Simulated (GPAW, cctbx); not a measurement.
# MgNi₃C: does the functional change the density? PBE, LDA and RPBE

MgNi₃C, cubic, space group Pm3̄m (No. 221); a = 3.833 Å. The same cell was run with PBE, LDA and RPBE in GPAW, and the bars show how far three structure factors of the conventional cell lie from those by PBE. The cell and the atoms were relaxed with PBE first. The run is spin-polarised and started ferromagnetic. Core electrons are frozen as in free atoms.

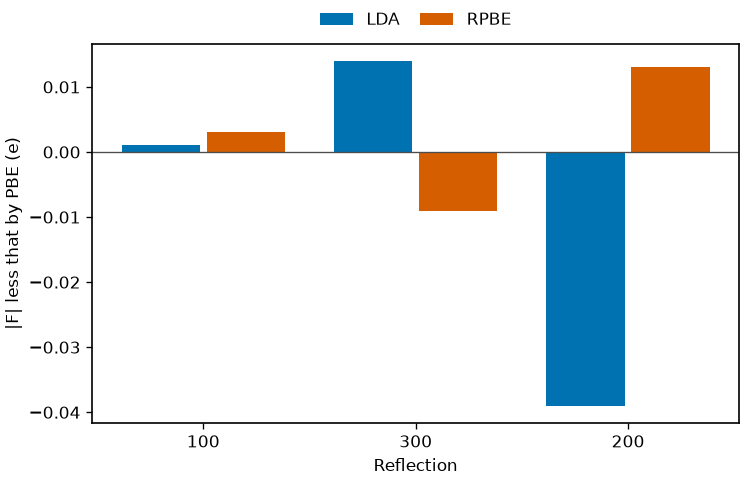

| functional | F(100) (e) | F(300) (e) | F(200) (e) |
| --- | --- | --- | --- |
| PBE | 19.832 | 11.251 | 70.623 |
| LDA | 19.833 | 11.265 | 70.584 |
| RPBE | 19.835 | 11.242 | 70.636 |

The largest difference is −0.039 e, by LDA on 200. For comparison, bonding itself changes |F| of 200 by 0.163 e with PBE, so the choice of functional is a small correction to it.

Values given without a source come from calculations.

Wall times of the underlying runs (MgNi3C), on shared hosts:

| program | run | level | atoms | k-mesh | cutoff | hardware | runs | wall time |
| --- | --- | --- | --- | --- | --- | --- | --- | --- |
| GPAW | SCF and density | PBE, spin-polarised | 5 | 6×6×6 | 550 eV | 4 MPI ranks of Arm Neoverse V1 | 1 | 26 s |
| cctbx | structure factors | – | – | – | – | 1 thread of Arm Neoverse V1 | 2 | 0.27 s each |
| GPAW | SCF and density | LDA, spin-polarised | 5 | 6×6×6 | 550 eV | 4 MPI ranks of Arm Neoverse V1 | 1 | 26 s |
| GPAW | SCF and density | RPBE, spin-polarised | 5 | 6×6×6 | 550 eV | 4 MPI ranks of Arm Neoverse V1 | 1 | 28 s |

Each time is that of one step. Some steps read the files of earlier runs, which need not all be listed here.
